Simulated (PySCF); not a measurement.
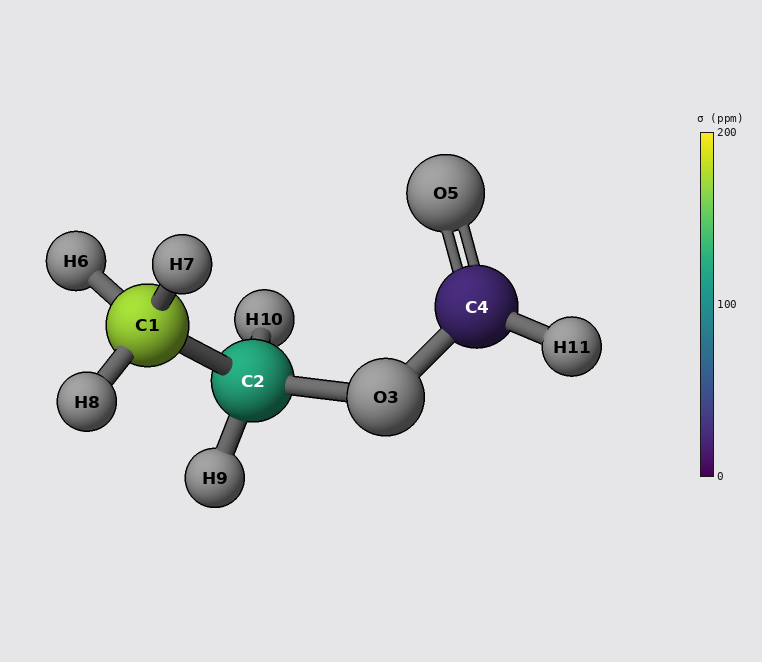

Atoms are coloured by their isotropic NMR shieldings (C only, the others grey). Geometry: a frame of a GFN2-xTB molecular-dynamics simulation, not a minimum. Properties computed with GIAO PBE0/pcSseg-1 NMR shielding, non-relativistic, gas phase (PySCF 2.14.0).

Give the isotropic NMR shieldings of the C atoms atom by atom.

| atom | σ (ppm) |
| --- | --- |
| C1 | 172.3 |
| C2 | 124.2 |
| C4 | 24.3 |

Timing: the PBE0/pcSseg-1 NMR shielding run behind this (11 atoms in its input) took 19 s (wall time) on one thread (processor not recorded).
